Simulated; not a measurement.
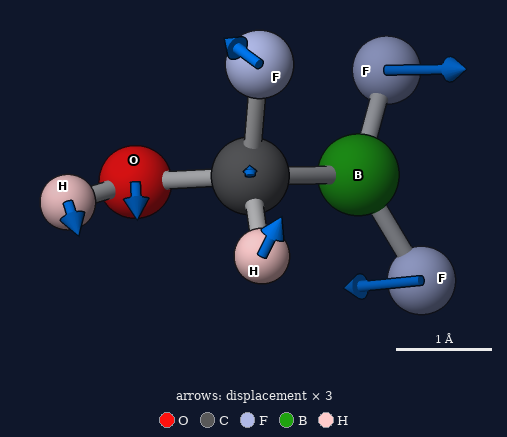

A relaxation of CH2BF3O. The starting structure is drawn; blue arrows show the displacements, 3 times their true length. The two geometries are superimposed by the best rigid fit.

Style: ball-and-stick. Shown at a tilt.

The start comes from PBE-D4/def2-SVP.

The calculation used RKS PBE0-D4/def2-TZVP. (force threshold 0.005 eV/Å; at most 150 steps)

Q: Which element moves most?

A: Fluorine: up to 0.38 Å, against 0.17 Å for hydrogen.

Q: What did the optimiser do to the structure, and how much energy did it gain?

A: The energy falls by 0.033 eV in 18 accepted moves (20 points after the start). The largest force component goes from 0.8 to 0.0022 eV/Å. The line search rejected the trial steps at points 3, 11 of the run, counted from 0. An F atom moves most after the best rigid fit: 0.38 Å. By element the largest moves are F 0.38 Å, H 0.17 Å, O 0.14 Å, C 0.04 Å, B 0.01 Å. Among the contacts that change: C–H 1.118 → 1.100 Å, C–F 1.403 → 1.386 Å, H–O 0.977 → 0.962 Å, B–F 1.329 → 1.314 Å. Among other motions, groups turn about B–C by about 25°.

Run time: a run of the PBE0-D4/def2-TZVP relaxation behind this (8 atoms in its input) took 52 s (wall time) on 4 threads of Arm Neoverse V1. Command: `dft run in.yaml --threads 4 --pin off --events-out ev --progress --plain --max-ram 10444MiB`. The host was shared with other jobs. The program was a development build.
